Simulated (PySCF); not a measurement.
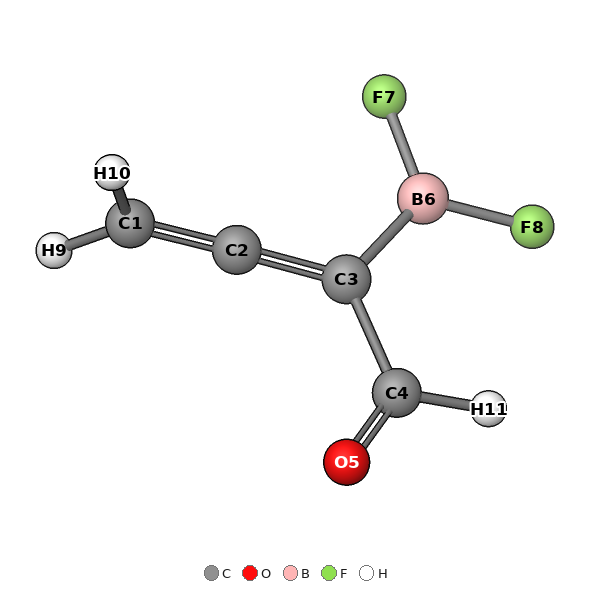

The geometry was computed by an optimisation with GFN2-xTB. No frequency run is at hand to confirm it as a minimum. Properties computed with B3LYP/pcJ-1 indirect spin-spin coupling, non-relativistic, gas phase (PySCF 2.14.0). Isotopes: 11B, 13C, 19F, 1H, 17O.

Give the spin–spin coupling constants of these pairs, with the number of bonds between them: B6/F8, C2/B6, C3/F8, C3/F7, C4/B6, C1/B6, C2/F7, C4/F7, C4/F8, O5/B6.

```tsv
pair	bonds apart	J (Hz)
B6, F8	1	−123.1
C2, B6	2	1.2
C3, F8	2	32.7
C3, F7	2	25.3
C4, B6	2	2.4
C1, B6	3	3.9
C2, F7	3	−3.0
C4, F7	3	6.3
C4, F8	3	−4.0
O5, B6	3	−1.1
```

Density functionals are unreliable for couplings to fluorine, so those rows may be far off.

The geometry is semi-empirical. Around B such bond lengths and angles can be off by a tenth of an ångström or more and by several degrees, and values that hang on the shape move with them.

Cost: the B3LYP/pcJ-1 indirect spin-spin coupling run behind this (11 atoms in its input) took 61 s of wall time on one thread of Arm Neoverse V2, with a peak memory of 0.9 GiB. The host was shared with other jobs, which can slow a run.
